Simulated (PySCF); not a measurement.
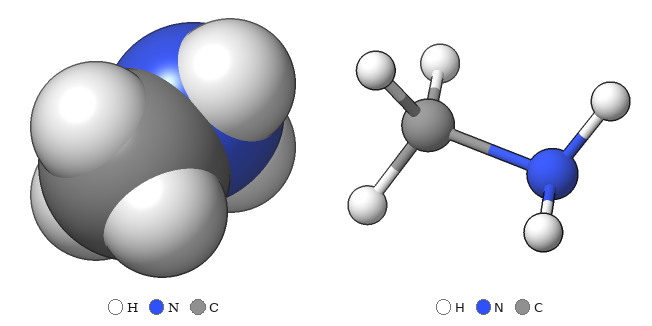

The same structure drawn twice, from different directions.

The geometry was computed by an optimisation with PBE0-D4/def2-TZVP. No frequency run is at hand to confirm it as a minimum.

**Which formula does it have?**

CH₅N, 7 atoms: 1 carbon, 5 hydrogen and 1 nitrogen.

**Which point group does it belong to?**

Cs.

**How many atoms are distinct by symmetry?**

5: 2 H, 1 N, 1 C, 2 H, 1 H.

**Count the bonded pairs by element.**

3 C–H, 2 N–H, 1 C–N. Sticks follow a distance rule.

Time and hardware: a run of the PBE0-D4/def2-TZVP relaxation behind this (7 atoms in its input) took 8.5 s on 4 threads of Arm Neoverse V2. The host was shared with other jobs, which can slow a run.
